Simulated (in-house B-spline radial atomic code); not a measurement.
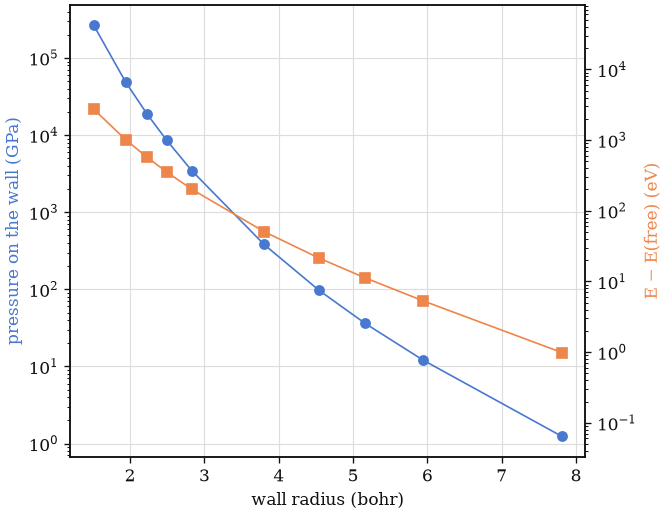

The neutral lanthanum atom in the configuration [Xe] 5d1 6s2 (high spin). It is put inside a hard spherical wall of varying radius. Theory: non-relativistic PBE, spin-polarised, spherical fractional occupations, point nucleus, hard spherical wall, basis-set limit (computed with an in-house B-spline radial code). The plot shows the pressure on the wall (left axis) and the energy above the free species (right axis).

Read the pressure and the energy cost of confinement.

Answer. The pressure grows from 1.2 GPa at 7.81 bohr through 380 GPa at 3.8 bohr to 260000 GPa at 1.51 bohr, and the energy above the free species from 0.984 eV through 50.8 eV to 2734 eV. The pressure is −dE/dV with V = 4πR³/3.

Cost: 11 timed runs behind this needed 0.11 to 0.36 s of wall time each (median 0.12 s), on one thread (processor not recorded).
